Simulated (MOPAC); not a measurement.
**C₂H₄AlN: energy and gradient calculation**

C₂H₄AlN, SMILES N=C=[CH][AlH2], computed with PM6-D3H4, closed shell, dispersion D3H4 (MOPAC 23.2.5).

The geometry comes from this level: GFN2-xTB.

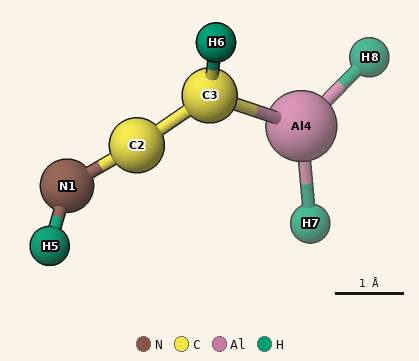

**Figure 1.** The structure (ball-and-stick view, seen at a tilt; atoms are numbered from 1 in the order of the input). Sticks mark near contacts.

Summary:

- outcome: converged
- total energy: −19.349627 hartree
- dispersion energy: −0.000804 hartree
- heat of formation: 95.36 kcal/mol
- basis functions: 25
- largest force: 6.360 eV/Å
- HOMO: −9.16 eV
- LUMO: 0.52 eV
- dipole moment: 1.77 D
- hardware: 1 thread of Intel Xeon (Granite Rapids), 64 GiB of memory available, shared host
- peak memory: 0.11 GiB

Notes:

MOPAC's energies along a path are heats of formation.

Input (input.mop):
```
PM6-D3H4 1SCF BONDS GRADIENTS DISP THREADS=1 AUX(PRECISION=6)
C2H4AlN charge 0

N      0.415860 1     1.931650 1    -0.986130 1
C      0.486170 1     1.067720 1    -0.141220 1
C      0.633840 1     0.001540 1     0.594580 1
Al    -0.555520 1    -1.494660 1     0.166480 1
H     -0.197010 1     2.728490 1    -0.963880 1
H      1.368570 1     0.008500 1     1.392730 1
H     -1.948210 1    -1.262290 1    -0.477090 1
H     -0.203700 1    -2.980960 1     0.414530 1
```

Command:
```bash
mopac input.mop
```

The program's output:
```
MOPAC v23.2.5
PM6-D3H4 CALCULATION RESULTS

 *  PM6-D3H4   - CORRECT DISPERSION AND HYDROGEN BOND TERMS USING THE D3H4 METHOD
 *  1SCF       - DO 1 SCF AND THEN STOP
 *  THREADS=1  - MULTI-THREADING NOT USED
 *  AUX        - OUTPUT AUXILIARY INFORMATION
 *  GRADIENTS  - ALL GRADIENTS TO BE PRINTED
 *  DISP       - PRINT DISPERSION AND HYDROGEN BOND ENERGIES
 *  BONDS      - FINAL BOND-ORDER MATRIX TO BE PRINTED
PM6-D3H4 1SCF BONDS GRADIENTS DISP THREADS=1 AUX(PRECISION=6)
 C2H4AlN charge 0

   ATOM   CHEMICAL          X               Y               Z
  NUMBER   SYMBOL      (ANGSTROMS)     (ANGSTROMS)     (ANGSTROMS)

     1       N          0.41586000  *   1.93165000  *  -0.98613000  *
     2       C          0.48617000  *   1.06772000  *  -0.14122000  *
     3       C          0.63384000  *   0.00154000  *   0.59458000  *
     4      Al         -0.55552000  *  -1.49466000  *   0.16648000  *
     5       H         -0.19701000  *   2.72849000  *  -0.96388000  *
     6       H          1.36857000  *   0.00850000  *   1.39273000  *
     7       H         -1.94821000  *  -1.26229000  *  -0.47709000  *
     8       H         -0.20370000  *  -2.98096000  *   0.41453000  *

          CARTESIAN COORDINATES

    NO.       ATOM           X           Y           Z

     1         N          0.4159      1.9317     -0.9861
     2         C          0.4862      1.0677     -0.1412
     3         C          0.6338      0.0015      0.5946
     4        Al         -0.5555     -1.4947      0.1665
     5         H         -0.1970      2.7285     -0.9639
     6         H          1.3686      0.0085      1.3927
     7         H         -1.9482     -1.2623     -0.4771
     8         H         -0.2037     -2.9810      0.4145

           Empirical Formula: C2 H4 N Al  =     8 atoms

      MOLECULAR POINT GROUP   :   C1

      RHF CALCULATION, NO. OF DOUBLY OCCUPIED LEVELS = 10

 -------------------------------------------------------------------------------
 PM6-D3H4 1SCF BONDS GRADIENTS DISP THREADS=1 AUX(PRECISION=6)
 C2H4AlN charge 0

     1SCF WAS SPECIFIED, SO BFGS WAS NOT USED
     SCF FIELD WAS ACHIEVED

                              PM6-D3H4 CALCULATION

          FINAL HEAT OF FORMATION =         95.35665 KCAL/MOL =     398.97221 KJ/MOL

          TOTAL ENERGY            =     -12142.07427 KCAL/MOL = ELECTRONIC ENERGY + CORE-CORE REPULSION
          ENERGY OF ATOMS         =      12236.15792 KCAL/MOL
                              SUM =         94.08366 KCAL/MOL
          DISPERSION ENERGY       =         -0.50447 KCAL/MOL
          H - H CORRECTION ENERGY =          0.03742 KCAL/MOL
                              SUM =         93.61661 KCAL/MOL = FINAL HEAT OF FORMATION

     *    WARNING - An energy term is incorrect or missing!

     *    FINAL HEAT OF FORMATION     =     95.35665 KCAL/MOL
     *    SUM OF CONTRIBUTIONS TO HoF =     93.61661 KCAL/MOL
     *                     DIFFERENCE =      1.74004 KCAL/MOL

          TOTAL ENERGY            =       -526.53017 EV
          ELECTRONIC ENERGY       =      -1522.78249 EV
          CORE-CORE REPULSION     =        996.25231 EV
          COSMO AREA              =        119.02 SQUARE ANGSTROMS
          COSMO VOLUME            =        105.49 CUBIC ANGSTROMS

          GRADIENT NORM           =        184.84767          =       65.35352 PER ATOM
          IONIZATION POTENTIAL    =          9.163299 EV
          HOMO LUMO ENERGIES (EV) =         -9.163  0.516
          NO. OF FILLED LEVELS    =         10
          MOLECULAR WEIGHT        =         69.0418         POINT GROUP:  C1

          MOLECULAR DIMENSIONS (Angstroms)

            Atom       Atom       Distance
            H     8    H     5     5.87349
            H     7    H     6     3.93341
            H     6    N     1     1.05494

          SCF CALCULATIONS        =          1

          WALL-CLOCK TIME         =      0.008 SECONDS
          COMPUTATION TIME        =      0.008 SECONDS

          LARGEST ATOMIC GRADIENTS

          Atom     Label                     Cartesian Gradients           Cartesian Coordinates       |Gradient|
                                           X          Y          Z        X          Y          Z

             3       C                 -12.584    119.743    -83.765    0.63384    0.00154    0.59458    146.674
             2       C                  24.195    -72.510     56.653    0.48617    1.06772   -0.14122     95.145
             1       N                   3.550    -35.371     30.183    0.41586    1.93165   -0.98613     46.635
             4      Al                 -16.474    -20.134     -4.703   -0.55552   -1.49466    0.16648     26.437
             6       H                   5.473     16.587      0.807    1.36857    0.00850    1.39273     17.485
             8       H                 -10.523      7.583     -6.684   -0.20370   -2.98096    0.41453     14.592
             7       H                   6.680    -10.279      4.195   -1.94821   -1.26229   -0.47709     12.957
             5       H                  -0.317     -5.619      3.315   -0.19701    2.72849   -0.96388      6.531

       FINAL  POINT  AND  DERIVATIVES

   PARAMETER     ATOM    TYPE            VALUE        GRADIENT
      1          1  N    CARTESIAN X     0.415860      3.550278  KCAL/ANGSTROM
      2          1  N    CARTESIAN Y     1.931650    -35.371362  KCAL/ANGSTROM
      3          1  N    CARTESIAN Z    -0.986130     30.183463  KCAL/ANGSTROM
      4          2  C    CARTESIAN X     0.486170     24.195078  KCAL/ANGSTROM
      5          2  C    CARTESIAN Y     1.067720    -72.509539  KCAL/ANGSTROM
      6          2  C    CARTESIAN Z    -0.141220     56.652504  KCAL/ANGSTROM
      7          3  C    CARTESIAN X     0.633840    -12.584299  KCAL/ANGSTROM
      8          3  C    CARTESIAN Y     0.001540    119.742686  KCAL/ANGSTROM
      9          3  C    CARTESIAN Z     0.594580    -83.765185  KCAL/ANGSTROM
     10          4 Al    CARTESIAN X    -0.555520    -16.473979  KCAL/ANGSTROM
     11          4 Al    CARTESIAN Y    -1.494660    -20.134079  KCAL/ANGSTROM
     12          4 Al    CARTESIAN Z     0.166480     -4.702772  KCAL/ANGSTROM
     13          5  H    CARTESIAN X    -0.197010     -0.316982  KCAL/ANGSTROM
     14          5  H    CARTESIAN Y     2.728490     -5.618505  KCAL/ANGSTROM
     15          5  H    CARTESIAN Z    -0.963880      3.314757  KCAL/ANGSTROM
     16          6  H    CARTESIAN X     1.368570      5.473177  KCAL/ANGSTROM
     17          6  H    CARTESIAN Y     0.008500     16.586774  KCAL/ANGSTROM
     18          6  H    CARTESIAN Z     1.392730      0.806627  KCAL/ANGSTROM
     19          7  H    CARTESIAN X    -1.948210      6.679671  KCAL/ANGSTROM
     20          7  H    CARTESIAN Y    -1.262290    -10.279107  KCAL/ANGSTROM
     21          7  H    CARTESIAN Z    -0.477090      4.194779  KCAL/ANGSTROM
     22          8  H    CARTESIAN X    -0.203700    -10.522944  KCAL/ANGSTROM
     23          8  H    CARTESIAN Y    -2.980960      7.583131  KCAL/ANGSTROM
     24          8  H    CARTESIAN Z     0.414530     -6.684173  KCAL/ANGSTROM

   ATOM   CHEMICAL          X               Y               Z
  NUMBER   SYMBOL      (ANGSTROMS)     (ANGSTROMS)     (ANGSTROMS)

     1       N          0.41586000  *   1.93165000  *  -0.98613000  *
     2       C          0.48617000  *   1.06772000  *  -0.14122000  *
     3       C          0.63384000  *   0.00154000  *   0.59458000  *
     4      Al         -0.55552000  *  -1.49466000  *   0.16648000  *
     5       H         -0.19701000  *   2.72849000  *  -0.96388000  *
     6       H          1.36857000  *   0.00850000  *   1.39273000  *
     7       H         -1.94821000  *  -1.26229000  *  -0.47709000  *
     8       H         -0.20370000  *  -2.98096000  *   0.41453000  *

                             CARTESIAN COORDINATES

   1    N        0.415860000     1.931650000    -0.986130000
   2    C        0.486170000     1.067720000    -0.141220000
   3    C        0.633840000     0.001540000     0.594580000
   4   Al       -0.555520000    -1.494660000     0.166480000
   5    H       -0.197010000     2.728490000    -0.963880000
   6    H        1.368570000     0.008500000     1.392730000
   7    H       -1.948210000    -1.262290000    -0.477090000
   8    H       -0.203700000    -2.980960000     0.414530000

           Empirical Formula: C2 H4 N Al  =     8 atoms

      MOLECULAR POINT GROUP   :   C1

                  EIGENVALUES
 -32.38979 -25.71671 -19.78446 -15.92700 -15.54720 -14.00705 -13.39340 -11.57528
 -11.13568  -9.16330   0.51595   1.10932   1.66347   3.47037   3.74650   5.36453
   5.58558   5.99729   6.55825   6.87967 106.17439 106.30169 106.71670 108.13464
 108.25578

              NET ATOMIC CHARGES AND DIPOLE CONTRIBUTIONS

  ATOM NO.   TYPE          CHARGE      No. of ELECS.   s-Pop       p-Pop       d-Pop
    1          N          -0.436546        5.4365     1.61886     3.81768
    2          C           0.312706        3.6873     1.09883     2.58846
    3          C          -0.612570        4.6126     1.14223     3.47034
    4         Al           0.434786        2.5652     1.04141     1.49289     0.03091
    5          H           0.271371        0.7286     0.72863
    6          H           0.201282        0.7987     0.79872
    7          H          -0.091211        1.0912     1.09121
    8          H          -0.079817        1.0798     1.07982
 DIPOLE           X         Y         Z       TOTAL
 POINT-CHG.    -1.169    -0.312     0.594     1.348
 HYBRID        -0.076     1.021     0.453     1.120
 SUM           -1.245     0.709     1.047     1.774

          ATOMIC ORBITAL ELECTRON POPULATIONS

     Atom    s        px        py        pz      x^2-y^2     xz        z^2       yz        xy
    1  N   1.61886   1.33720   1.16895   1.31153
    2  C   1.09883   0.84511   0.89557   0.84778
    3  C   1.14223   1.21645   1.10985   1.14404
    4 Al   1.04141   0.61261   0.71297   0.16731   0.01080   0.00427   0.00363   0.00327   0.00894
    5  H   0.72863
    6  H   0.79872
    7  H   1.09121
    8  H   1.07982

          BONDING CONTRIBUTION OF EACH M.O.

  1.5454  1.8855  1.9608  1.9576  1.7996  1.6165  1.6450  2.0413  1.8266  1.3823
 -0.8765 -1.9301 -1.4260 -1.9986 -2.0266 -1.8800 -1.7843 -1.8697 -1.8817 -1.8846
 -0.0004 -0.0174 -0.0101 -0.0337 -0.0410

            (VALENCIES)   BOND ORDERS

     1  N     (3.131)     2  C 2.056     5  H 0.872     3  C 0.148     4 Al 0.035     6  H 0.017

     2  C     (3.905)     1  N 2.056     3  C 1.774     4 Al 0.050     5  H 0.012

     3  C     (3.817)     2  C 1.774     6  H 0.924     4 Al 0.912     1  N 0.148     5  H 0.040

     4 Al     (2.936)     8  H 0.967     7  H 0.964     3  C 0.912     2  C 0.050     1  N 0.035

     5  H     (0.926)     1  N 0.872     3  C 0.040     2  C 0.012

     6  H     (0.959)     3  C 0.924     1  N 0.017

     7  H     (0.992)     4 Al 0.964     8  H 0.013

     8  H     (0.994)     4 Al 0.967     7  H 0.013

 *                    *
 * JOB ENDED NORMALLY *
 *                    *

 TOTAL JOB TIME:             0.02 SECONDS

 == MOPAC DONE ==
```

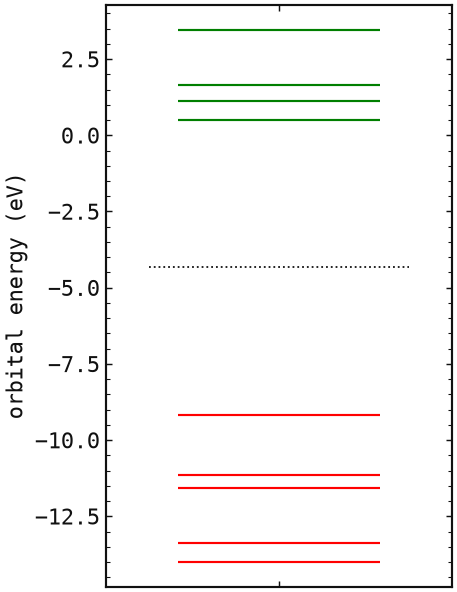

**Figure 2.** Orbital energies near the frontier; the dotted line parts filled from empty levels, and levels within 0.02 eV of each other stand side by side. Highest filled −9.16 eV, lowest empty 0.52 eV, 9.68 eV apart.
